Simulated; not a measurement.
**Frequency calculation, with input and output: SnHCl₃O**

System: SnHCl₃O.
Method: HF/STO-3G, RHF.

The geometry was optimised with HF/STO-3G. Figures and captions count atoms from 1; the log counts them from 0 in places.

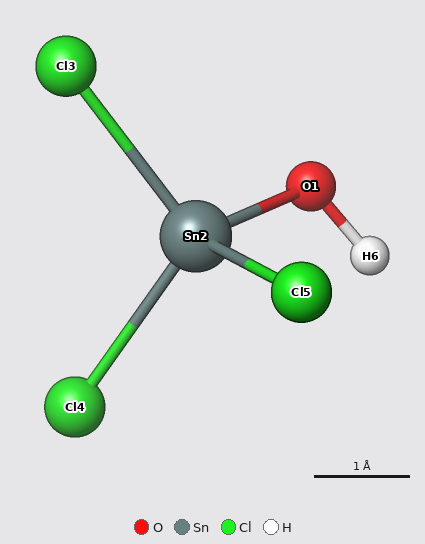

*The input geometry (ball-and-stick view, seen at a tilt; atoms are numbered from 1 in the order of the input). Sticks mark near contacts.*

The input:
```yaml
crystal:
  periodic: [false, false, false]
  atoms:
    - symbol: O
      position_ang: [-0.665087, 0.478895, 1.369015]
    - symbol: Sn
      position_ang: [0.239266, -0.188236, -0.165930]
    - symbol: Cl
      position_ang: [1.940286, -1.535798, 0.574423]
    - symbol: Cl
      position_ang: [-1.172619, -1.406454, -1.507621]
    - symbol: Cl
      position_ang: [1.111365, 1.517974, -1.433186]
    - symbol: H
      position_ang: [-1.410911, 1.069518, 1.117199]
basis:
  gaussian:
    orbitals: STO-3G
magnetization:
  spin_polarized: false
hamiltonian:
  xc: hf
phonons:
  temperatures:
    t_min: 298.15
    t_max: 298.15
    t_step: 1
```

Command:
```bash
dft run run.yaml --threads 1 --pin off --max-ram 3480MiB --events-out events.jsonl --progress --plain --runs-dir runs
```

The program's output:
```
Functional definition: HF
  name "HF"
  exchange = exact_x
  correlation = 0
822 factors; integrals over basis functions are off by at most 9.4e-6 eV
mean field evaluation 1: about -201407.5503 eV, gradient 2.4e1 eV
mean field evaluation 2: about -201407.6028 eV, gradient 2.4e1 eV
mean field evaluation 4: about -201410.5230 eV, gradient 1.5e0 eV
mean field evaluation 8: about -201410.5319 eV, gradient 2.1e-5 eV
mean field -201410.53194455 eV, -7401.7005280003 hartree, gradient 8.2e-5 eV, S^2 0.000000; 0 other end points of the search recorded, 0 dependent functions left out
the calculation of the forces begins
reference -201410.53194455 eV, -7401.7005280003 hartree; 55, 55 occupied and 5, 5 virtual orbitals, 822 factors
these checks for a lower state are left out or cut short: stability, starts, cluster_reference, orbital_swaps, neighbouring_geometries, increment
822 factors; integrals over basis functions are off by at most 9.4e-6 eV
mean field evaluation 16: about -201410.5318 eV, gradient 4.2e-6 eV
mean field -201410.53179811 eV, -7401.7005226188 hartree, gradient 4.2e-6 eV, S^2 0.000000; 0 other end points of the search recorded, 0 dependent functions left out
[... from here on the field's lines of each further geometry are left out, up to the last ...]
the calculation of the forces begins
reference -201410.53192128 eV, -7401.7005271451 hartree; 55, 55 occupied and 5, 5 virtual orbitals, 822 factors
these checks for a lower state are left out or cut short: stability, starts, cluster_reference, orbital_swaps, neighbouring_geometries, increment
822 factors; integrals over basis functions are off by at most 9.4e-6 eV
mean field evaluation 256: about -201410.4406 eV, gradient 3.9e-4 eV
mean field -201410.53192391 eV, -7401.7005272417 hartree, gradient 4.2e-6 eV, S^2 0.000000; 0 other end points of the search recorded, 0 dependent functions left out
the calculation of the forces begins
reference -201410.53192391 eV, -7401.7005272417 hartree; 55, 55 occupied and 5, 5 virtual orbitals, 822 factors
Total energy: -201410.53194455 eV, -7401.7005280003 hartree
Atom 0 at    -0.665087     0.478895     1.369015 Å, force    -0.001710     0.001554     0.001957 eV/Å
Atom 1 at     0.239266    -0.188236    -0.165930 Å, force     0.001526    -0.001529    -0.000719 eV/Å
Atom 2 at     1.940286    -1.535798     0.574423 Å, force    -0.000457     0.000484     0.000235 eV/Å
Atom 3 at    -1.172619    -1.406454    -1.507621 Å, force    -0.000535     0.000232    -0.000541 eV/Å
Atom 4 at     1.111365     1.517974    -1.433186 Å, force    -0.000293     0.000460    -0.000366 eV/Å
Atom 5 at    -1.410911     1.069518     1.117199 Å, force     0.001470    -0.001201    -0.000565 eV/Å
Dipole moment:    -0.390363     0.298990     0.254614 e Å
Vibrations: 93.61 121.57 135.82 144.34 173.79 180.08 417.86 452.66 457.38 646.92 1099.08 4267.77 cm⁻¹, zero-point energy 0.507770 eV
```

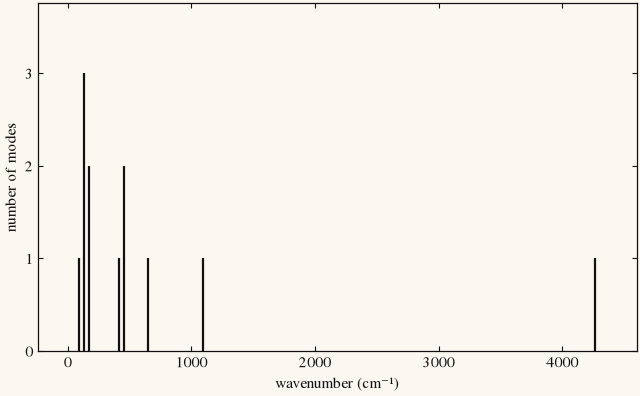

*Harmonic vibrational wavenumbers from the force constants; neighbouring modes closer than 19 cm⁻¹ are counted in one stick.*

12 modes from 94 to 4268 cm⁻¹, none imaginary.

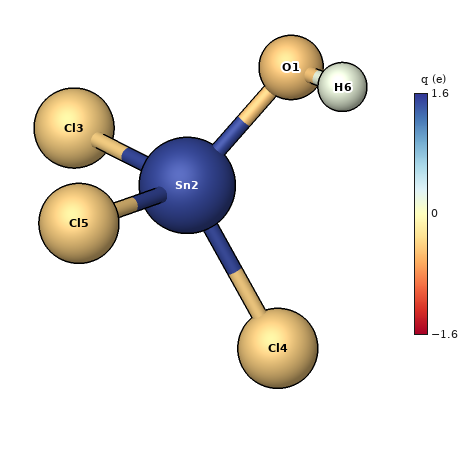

*Mulliken charges, as the colour of each atom (ball-and-stick view, seen at a tilt; atoms are numbered from 1 in the order of the input).*

By element: O −0.46, Sn +1.49, Cl −0.41 to −0.40 and H +0.18 e.

Key numbers:

```tsv
quantity	value
outcome	converged
total energy	−7401.700528 hartree
basis functions	60
largest force	0.003 eV/Å
zero-point energy	0.018660 hartree
dipole moment	2.66 D
wavenumbers, lowest and highest	94 and 4268 cm⁻¹
hardware	1 thread of Arm Neoverse V1, 112 GiB of memory available, shared host
wall time	80 s
peak memory	0.17 GiB
```
